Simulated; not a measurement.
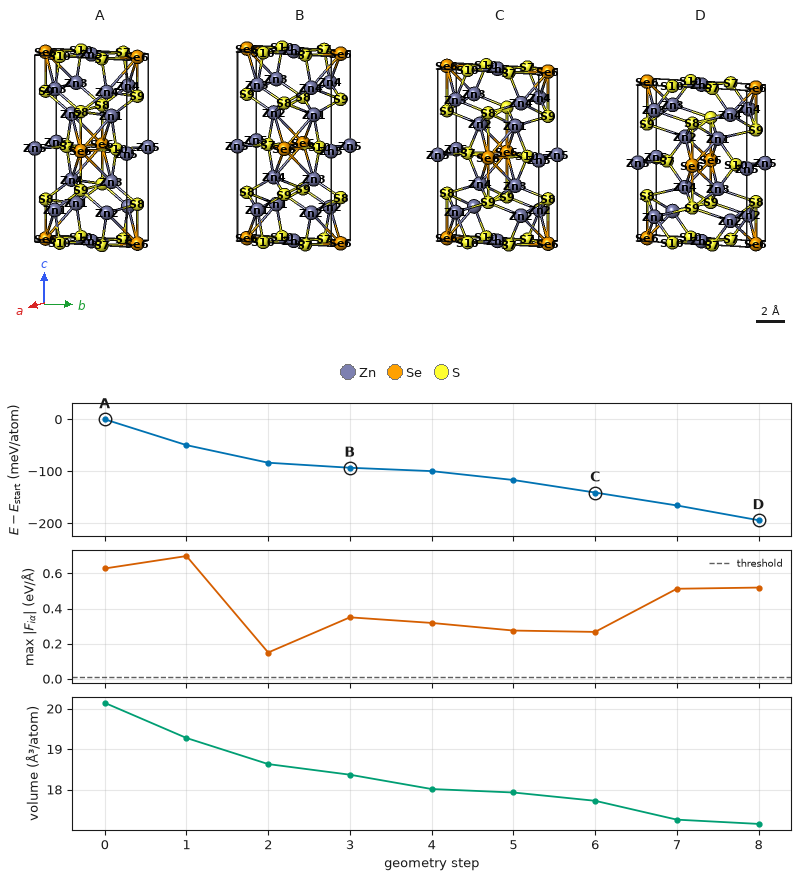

Frames of a relaxation of solid Zn5SeS4 (built on the Li5SbS4-71 type type), marked on the history of the run. Style: ball-and-stick. Shown: the conventional cell (2 times the calculation's cell), slightly off an axis. Lengths and directions refer to the drawn axes.

Theory: DFT, PBEsol, plane waves, PAW.

Input
```yaml
crystal:
  lattice:
    - [-2.00152674, 3.65183723, 6.88982187]
    - [2.00152674, -3.65183723, 6.88982187]
    - [2.00152674, 3.65183723, -6.88982187]
  atoms:
    - { symbol: Zn, position: [0.393561, 0.176425, 0.217136] }
    - { symbol: Zn, position: [0.959289, 0.176425, 0.782864] }
    - { symbol: Zn, position: [0.040711, 0.823575, 0.217136] }
    - { symbol: Zn, position: [0.606439, 0.823575, 0.782864] }
    - { symbol: Zn, position: [0.5, 0.5, 0.0] }
    - { symbol: Se, position: [0.0, 0.5, 0.5] }
    - { symbol: S, position: [0.729554, 0.0, 0.729554] }
    - { symbol: S, position: [0.210396, 0.710396, 0.5] }
    - { symbol: S, position: [0.789604, 0.289604, 0.5] }
    - { symbol: S, position: [0.270446, 0.0, 0.270446] }
kpoints:
  mp_grid: { grid: [6, 6, 6] }
hamiltonian:
  xc: pbesol
scf:
  occupations: { method: fermi_dirac, width: 0.03 }
relax:
  f_tol: 0.01
  cell: {}
  max_steps: 120
```

Command:
```bash
dft run input.yaml --threads 4 --pin off --max-ram 4608MiB --backend cpu --events-out ev --progress --plain --runs-dir out
```

### What happens along the run?

The run was cut off at its time limit before the relaxation converged, so the last structure is only a point on the way. The largest moves relative to the cell, 0.70 Å, are those of S8 and S9. S9 goes along −c. Largest moves by element: S 0.70 Å, Zn 0.61 Å. Se stays in place. The volume changes by −14.8 %, with a 4.003 → 3.431 Å (−14.3 %), b 7.304 → 8.657 Å (+18.5 %), c 13.780 → 11.551 Å (−16.2 %). Some distances before and after: Zn1–Se6 3.526 → 2.842 Å, Zn1–S9 2.589 → 3.132 Å, Se6–S10 2.812 → 3.232 Å, Zn5–S10 2.611 → 2.338 Å. Among the angles between lasting bonds that change: Zn2–S7–Zn4 161.8° → 104.4°, Zn1–S8–Zn2 159.2° → 118.9°, S7–Zn2–S8 105.9° → 136.1°. The space group stays Immm (No. 71). The energy falls by 194 meV per atom in 8 geometry steps. The largest force component goes from 0.63 to 0.52 eV/Å. The pressure goes from −3.39 to 2.36 GPa. The run took 5.7 min on 4 threads of Intel(R) Xeon(R) Processor @ 2.50GHz (Skylake/Cascade Lake) (shared host), peak memory 0.93 GiB. From step 0 to 3: S atoms move most (0.43 Å), volume −8.8 %, energy −93.1 meV per atom. From step 3 to 6: Zn atoms move most (0.30 Å), volume −3.5 %, energy −47.6 meV per atom. From step 6 to 8: Zn atoms move most (0.27 Å), volume −3.2 %, energy −53.2 meV per atom.
